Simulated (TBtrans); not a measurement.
# Electron transmission: ethenedithiol between two carbon chains

The transmission of ethenedithiol between two carbon chains, at zero bias (PBE in SIESTA and TBtrans, DZP basis). The grey steps count the channels that the perfect lead has open at each energy, the most that could pass. Both spins are treated alike.

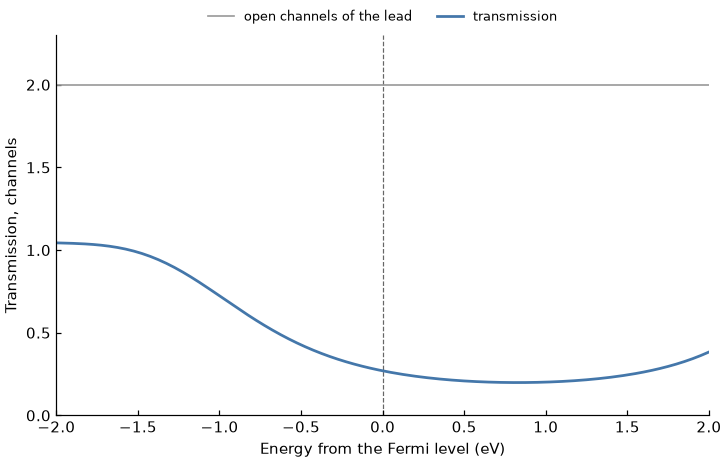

At the Fermi level the lead offers two channels for each spin, of which 0.270 gets through. That makes a conductance of 0.270 G₀ (G₀ = 2e²/h). Within this window the smallest share passes near 0.8 eV: 0.20 of two channels. The leads are straight, evenly spaced chains, which a free chain of such atoms needn't be. Semilocal functionals put molecular levels too close to the Fermi level, which as a rule makes such conductances too large.

Values given without a source come from calculations.

Cost of the run (TBtrans, transmission, PBE, HC9S, 22 atoms, k-mesh 1×1×2, basis DZP, transverse mesh 1×1): 3.6 s of wall time on 2 MPI ranks of Intel Xeon 6975P-C (Granite Rapids), shared host. The earlier runs whose files it reads are not counted.
